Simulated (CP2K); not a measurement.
# LiF (SMILES [Li][F]) at 3 levels

Aim: a comparison of 3 runs (AM1, GFN1-xTB, PM3) of LiF. 

Program for the calculation: CP2K 2026.2.

6 further runs of the same task are left out: 4 that didn't finish, 2 set aside as unsound or not needed.

## 1. Starting point

LiF has 2 atoms, charge 0, and is taken as a singlet. As SMILES, `[Li][F]`. The Li1–F2 distance was set to 1.794 Å, away from the relaxed value.

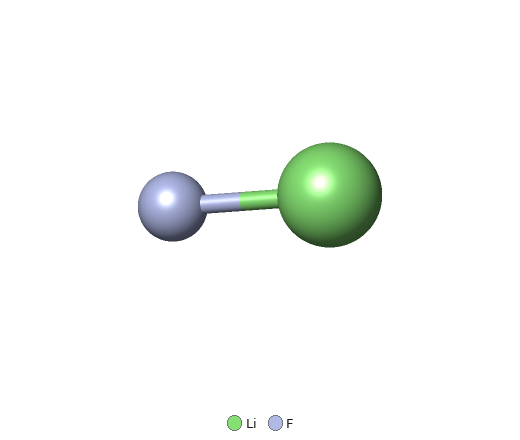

Viewed from a chosen angle; lithium green, fluorine light blue.

## 2. The energy at AM1 (run 1)

Input file mol.inp:

```
&force_eval
  method QS
  &dft
    charge 0
    multiplicity 1
    ! Quickstep
    &qs
      method AM1
      eps_default 1.0E-10
      &se
        &coulomb
          cutoff [angstrom] 50
          rc_range [angstrom] 0
        &end coulomb
        &exchange
          cutoff [angstrom] 50
          rc_range [angstrom] 0
        &end exchange
      &end se
    &end qs
    &poisson
      periodic NONE
      poisson_solver ANALYTIC
    &end poisson
    &scf
      scf_guess ATOMIC
      eps_scf 1.0E-06
      max_scf 150
      added_mos 4
      &diagonalization
        algorithm STANDARD
      &end diagonalization
      &mixing
        method DIRECT_P_MIXING
        alpha 0.4
      &end mixing
    &end scf
    &print
      &moments
        periodic F
        reference COM
        max_moment 1
      &end moments
      &mo ON
        energies T
        occupation_numbers T
        ndigits 6
        &each
          qs_scf 0
        &end each
        add_last NUMERIC
      &end mo
      &hirshfeld OFF
      &end hirshfeld
    &end print
  &end dft
  ! structure
  &subsys
    ! vacuum box
    &cell
      abc [angstrom] 13.5 12.5 12.8
      periodic NONE
    &end cell
    &coord
      SCALED T
      Li   0.44340107   0.52008980   0.46900875
      F    0.55659893   0.47991020   0.53099125
    &end coord
  &end subsys
&end force_eval
&global
  project_name mol
  run_type ENERGY
  print_level MEDIUM
&end global
```

Run with:

```sh
OMP_NUM_THREADS=1 cp2k.psmp -i mol.inp > mol.out 2>&1
```

The log of the run:

```text
CP2K| version string:                                       CP2K version 2026.2
[...]
 GLOBAL| Method name                                                        CP2K
[...]
 GLOBAL| Run type                                                         ENERGY
[...]
                             - Atoms:                                          2
[...]
                             - Spherical basis functions:                      8
[...]
 Number of electrons:                                                          8
[...]
     1 P_Mix/Diag. 0.40E+00    0.0     0.27912543       -17.0861861240 -1.71E+01
[...]
    14 DIIS/Diag.  0.22E-06    0.0     0.00000017       -18.0828239919 -1.10E-12
  *** SCF run converged in    14 steps ***
  Core-core repulsion energy [eV]:                             48.89154464127792
  Core Hamiltonian energy [eV]:                              -865.85082561914157
  Two-electron integral energy [eV]:                          649.80123224983197
  Electronic energy [eV]:                                    -540.95020949422553
  Total energy [eV]:                                         -492.05866485294763
  Atomic reference energy [eV]:                               489.90334597604999
  Heat of formation [kcal/mol]:                               -49.70283799163874
[...]
 SE_DIPOLE| Moment [Debye]          5.32499358      -1.75009944       2.76456090
 SE_DIPOLE| Derivative [a.u.]       0.00000000       0.00000000       0.00000000
 ENERGY| Total FORCE_EVAL ( QS ) energy [hartree]            -18.082823991856309
[...]
```

It took 0.2 s on 1 thread of Arm Neoverse V2, shared host.

## 3. The energy at GFN1-xTB (run 2)

Input file gas.inp:

```
&GLOBAL
  PROJECT gas
  RUN_TYPE ENERGY
  PRINT_LEVEL MEDIUM
&END GLOBAL

&FORCE_EVAL
  METHOD QUICKSTEP
  &DFT
    &QS
      METHOD XTB
      EPS_DEFAULT 1.0E-10
      &XTB
        GFN_TYPE 1
        CHECK_ATOMIC_CHARGES F
      &END XTB
    &END QS
    &POISSON
      PERIODIC NONE
      POISSON_SOLVER ANALYTIC
    &END POISSON
    &SCF
      SCF_GUESS ATOMIC
      EPS_SCF 1.0E-06
      MAX_SCF 80
      &DIAGONALIZATION
        ALGORITHM STANDARD
      &END DIAGONALIZATION
      &MIXING
        METHOD BROYDEN_MIXING
        ALPHA 0.3
        NBUFFER 8
      &END MIXING
    &END SCF
    &PRINT
      &MOMENTS
        PERIODIC F
        REFERENCE COM
        MAX_MOMENT 1
      &END MOMENTS
      &MO ON
        ENERGIES T
        OCCUPATION_NUMBERS T
        NDIGITS 6
        &EACH
          QS_SCF 0
        &END EACH
        ADD_LAST NUMERIC
      &END MO
      &HIRSHFELD OFF
      &END HIRSHFELD
    &END PRINT
  &END DFT
  &SUBSYS
    &CELL
      ABC 11.5 10.5 10.8
      PERIODIC NONE
    &END CELL
    &COORD
      Li    -0.863741     0.283875    -0.448426
      F      0.664430    -0.218370     0.344950
    &END COORD
    &TOPOLOGY
      &CENTER_COORDINATES
      &END CENTER_COORDINATES
    &END TOPOLOGY
  &END SUBSYS
&END FORCE_EVAL
```

Run with:

```sh
OMP_NUM_THREADS=1 cp2k.psmp -i gas.inp -o gas.out
```

The log of the run:

```text
CP2K| version string:                                       CP2K version 2026.2
[...]
 GLOBAL| Method name                                                        CP2K
[...]
 GLOBAL| Run type                                                         ENERGY
[...]
                             - Atoms:                                          2
[...]
                             - Spherical basis functions:                      8
[...]
 Number of electrons:                                                          8
[...]
     1 NoMix/Diag. 0.30E+00    0.0     1.23478555        -5.4517476403 -5.45E+00
[...]
    13 Broy./Diag. 0.30E+00    0.0     0.00000011        -5.5091957986 -6.15E-06
  *** SCF run converged in    13 steps ***
[...]
 TB_DIPOLE| Moment [Debye]         -4.14405304       1.36197449      -2.15145571
 TB_DIPOLE| Derivative [a.u.]       0.00000000       0.00000000       0.00000000
[...]
 ENERGY| Total FORCE_EVAL ( QS ) energy [hartree]             -5.509195798558984
[...]
```

Wall time 0.26 s (1 thread of Arm Neoverse V2, shared host).

## 4. The energy at PM3 (run 3)

Input file qs.inp:

```
&GLOBAL
  PROJECT_NAME qs
  RUN_TYPE ENERGY
  PRINT_LEVEL MEDIUM
&END GLOBAL

&FORCE_EVAL
  METHOD QS
  &DFT
    CHARGE 0
    MULTIPLICITY 1
    # Quickstep
    &QS
      METHOD PM3
      EPS_DEFAULT 1.0E-10
      &SE
        &COULOMB
          CUTOFF [angstrom] 50
          RC_RANGE [angstrom] 0
        &END COULOMB
        &EXCHANGE
          CUTOFF [angstrom] 50
          RC_RANGE [angstrom] 0
        &END EXCHANGE
      &END SE
    &END QS
    # isolated system
    &POISSON
      PERIODIC NONE
      POISSON_SOLVER ANALYTIC
    &END POISSON
    # self-consistent field
    &SCF
      SCF_GUESS ATOMIC
      EPS_SCF 1.0E-06
      MAX_SCF 150
      &DIAGONALIZATION
        ALGORITHM STANDARD
      &END DIAGONALIZATION
      &MIXING
        METHOD DIRECT_P_MIXING
        ALPHA 0.4
      &END MIXING
    &END SCF
    # extra output
    &PRINT
      &MOMENTS
        PERIODIC F
        REFERENCE COM
        MAX_MOMENT 1
      &END MOMENTS
      &MO ON
        ENERGIES T
        OCCUPATION_NUMBERS T
        NDIGITS 6
        &EACH
          QS_SCF 0
        &END EACH
        ADD_LAST NUMERIC
      &END MO
      &HIRSHFELD OFF
      &END HIRSHFELD
    &END PRINT
  &END DFT
  # atoms, cell and kinds
  &SUBSYS
    &CELL
      ABC [angstrom] 11.5 10.5 10.8
      PERIODIC NONE
    &END CELL
    &COORD
      Li    -0.863741     0.283875    -0.448426
      F      0.664430    -0.218370     0.344950
    &END COORD
    &TOPOLOGY
      &CENTER_COORDINATES
      &END CENTER_COORDINATES
    &END TOPOLOGY
  &END SUBSYS
&END FORCE_EVAL
```

Run with:

```sh
OMP_NUM_THREADS=1 cp2k.psmp -i qs.inp -o qs.out
```

The log of the run:

```text
CP2K| version string:                                       CP2K version 2026.2
[...]
 GLOBAL| Method name                                                        CP2K
[...]
 GLOBAL| Run type                                                         ENERGY
[...]
                             - Atoms:                                          2
[...]
                             - Spherical basis functions:                      8
[...]
 Number of electrons:                                                          8
[...]
     1 P_Mix/Diag. 0.40E+00    0.0     0.33069134       -15.7574240951 -1.58E+01
[...]
    14 DIIS/Diag.  0.87E-07    0.0     0.00000019       -16.4617416730 -6.56E-11
  *** SCF run converged in    14 steps ***
  Core-core repulsion energy [eV]:                             38.35838930781484
  Core Hamiltonian energy [eV]:                              -809.39673531333472
  Two-electron integral energy [eV]:                          646.18314878806189
  Electronic energy [eV]:                                    -486.30516091930372
  Total energy [eV]:                                         -447.94677161148883
  Atomic reference energy [eV]:                               445.30193197604979
  Heat of formation [kcal/mol]:                               -60.99145575308656
[...]
 SE_DIPOLE| Moment [Debye]          5.29776056      -1.74114923       2.75042262
 SE_DIPOLE| Derivative [a.u.]       0.00000000       0.00000000       0.00000000
 ENERGY| Total FORCE_EVAL ( QS ) energy [hartree]            -16.461741673000610
[...]
```

Wall time 0.2 s (1 thread of Arm Neoverse V2, shared host).

## 5. Overview of the runs

```tsv
run	level	iteration cap	cell	energy (Eh)	dipole moment (D)	HOMO energy (eV)	heat of formation (kcal/mol)	wall time
1	AM1	150	(13.5, 12.5, 12.8)	-18.082824	6.25	-10.29	-49.7	0.2 s
2	GFN1-xTB	80	(11.5, 10.5, 10.8)	-5.509196	4.86	-11.18	–	0.26 s
3	PM3	150	(11.5, 10.5, 10.8)	-16.461742	6.22	-12.34	-61.0	0.2 s
```

## 6. Results

```
                quantity           value
     run 3: total energy    -16.46174 Eh
    run 3: dipole moment          6.22 D
      run 3: HOMO energy       -12.34 eV
run 3: heat of formation  -61.0 kcal/mol
```

In words: The dipole moment (its size) runs from 4.86 D (GFN1-xTB) to 6.25 D (AM1). Some of these are taken from atomic charges alone. Force-field and semi-empirical energies have zeros of their own, so their totals don't compare. All runs together took 0.66 s, the longest 0.26 s.
